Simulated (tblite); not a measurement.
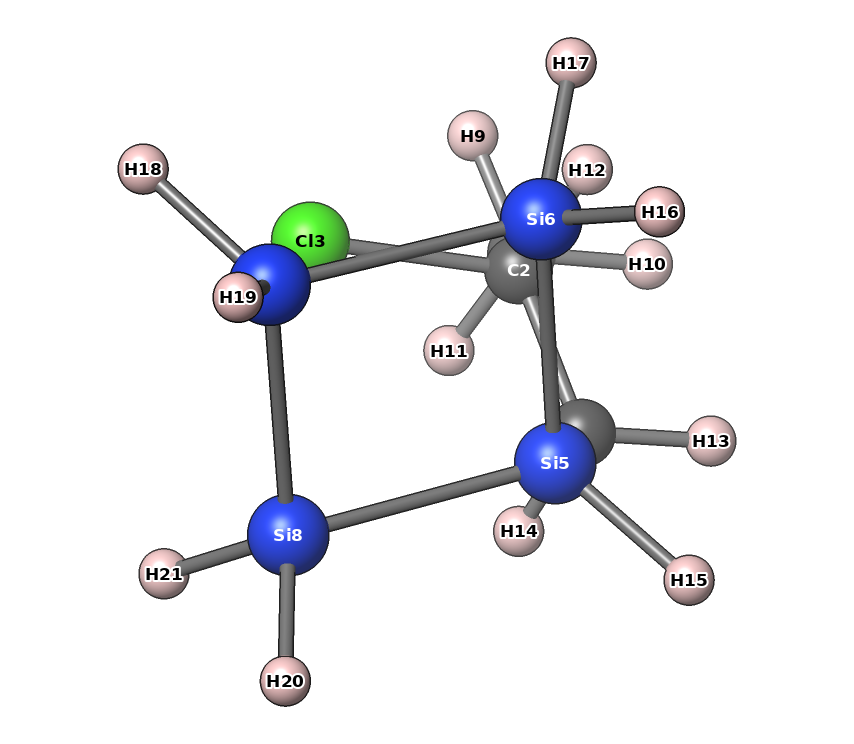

C4 lies behind Si5. The molecule seen nearly along the Si5–C4 bond, Si5 in front. Depth is shown by fading: the farther an atom, the more it takes the colour of the background. The computed structure is the end point of a GFN2-xTB optimisation. A GFN2-xTB frequency run at this geometry shows a minimum.

Q: What is the torsion angle Si6–Si5–C4–C2? The sign is positive where the front bond must turn clockwise to cover the back bond.

A: −25°, synperiplanar.

Timing: the GFN2-xTB harmonic vibrations run behind this (21 atoms in its input) took 2.6 s of wall time on one thread of Arm Neoverse N1, with a peak memory of 0.18 GiB. The host was shared, so the time is rough.
